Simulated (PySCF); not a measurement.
# C5H9BNSi (SMILES B[C@H]([SiH]N)C(=C)C#C) (doublet): what the fields show

Input file:

```
{"job": {"kind": "epr", "basis": "pcH-1"}, "charge": 0, "multiplicity": 2}
B     -0.245917     0.904655    -2.103883
C      0.372867     0.790823    -0.697062
Si     1.393534    -0.883793    -0.772581
N      2.083870    -1.316607     0.744433
C     -0.519950     0.603251     0.479494
C     -0.333068     1.232443     1.644719
C     -1.582113    -0.325207     0.344408
C     -2.471842    -1.124795     0.242458
H     -1.307765     0.468350    -2.330951
H      0.378502     1.397489    -2.963702
H      1.102451     1.572428    -0.469023
H      0.569086    -2.025062    -1.163517
H      1.502255    -1.710439     1.471080
H      2.827410    -0.774084     1.151984
H     -0.988967     1.077931     2.484950
H      0.469247     1.939359     1.777659
H     -3.256599    -1.814710     0.149623
```

Command:

```sh
OMP_NUM_THREADS=1 python probes_run.py task.json out
```

Geometry: GFN2-xTB.

Computed with UKS B3LYP, pcH-1 on B C H N Si, non-relativistic, mean-field spin-orbit, GIAO in PySCF 2.14.0, density-fitted response routines.

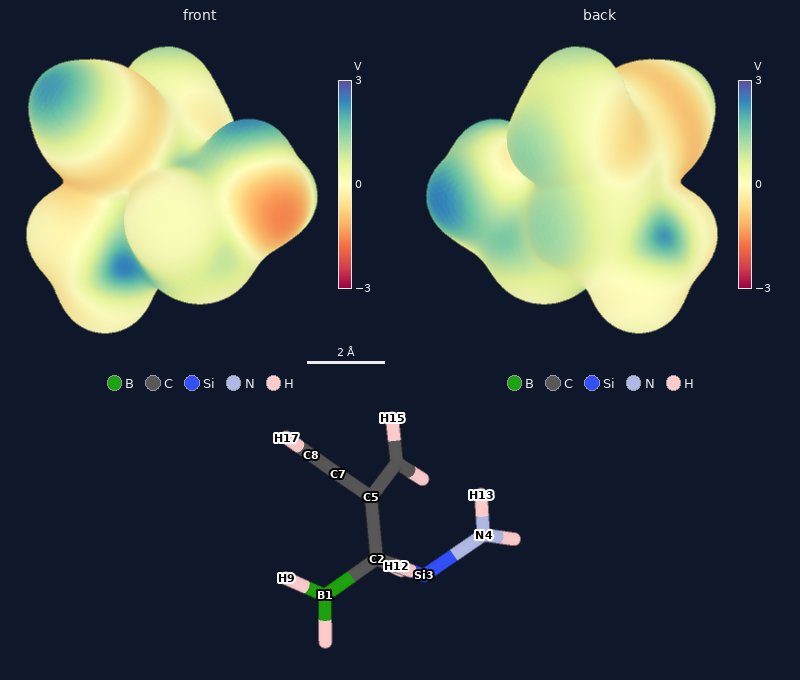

Figure 1. The molecular electrostatic potential painted on the density surface at 0.004 e/bohr³, seen from the front and from behind; the colour scale runs from red (negative) to blue (positive). The bare structure is drawn below in the same view.

Q: Where is the surface potential most negative and most positive?

A: The most negative region (about −1.5 V) lies over N4, the most positive (about +2.4 V) over B1 and H14. N4 is a likely acceptor of a hydrogen bond.

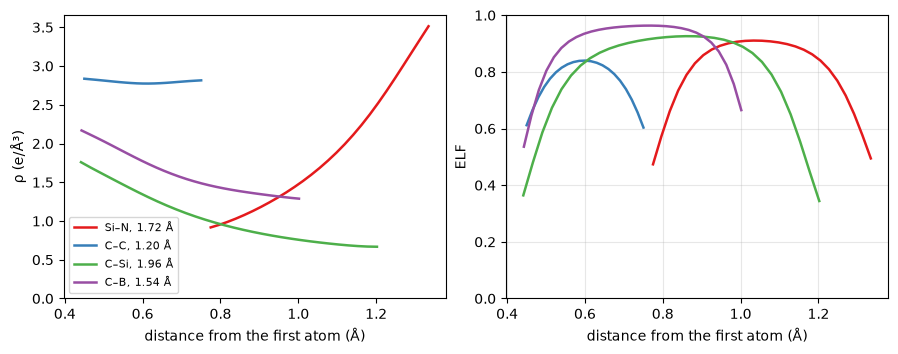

Figure 2. Electron density and electron localisation function along straight lines between neighbouring atoms. The curves leave out the atomic cores.

Q: Compare the contacts.

A: Si–N (1.72 Å): the density is about 1.1 e/Å³ at the midpoint; the ELF peaks at about 0.90 between the atoms: a polar covalent bond.
C–C (1.20 Å): the density is about 2.8 e/Å³ at the midpoint; the ELF peaks at about 0.85 between the atoms; a short, multiple covalent bond.
C–Si (1.96 Å): the density is about 0.77 e/Å³ at the midpoint; the ELF peaks at about 0.95 between the atoms (a covalent bond).
C–B (1.54 Å): ρ at the midpoint is about 1.5 e/Å³; the ELF peaks at about 0.95 between the atoms (localised, covalent bonding).

The PySCF run behind this (17 atoms in its input) needed 2.2 min of wall time on one thread of Arm Neoverse V1, with a peak memory of 0.98 GiB. The host was shared, so the time is rough.
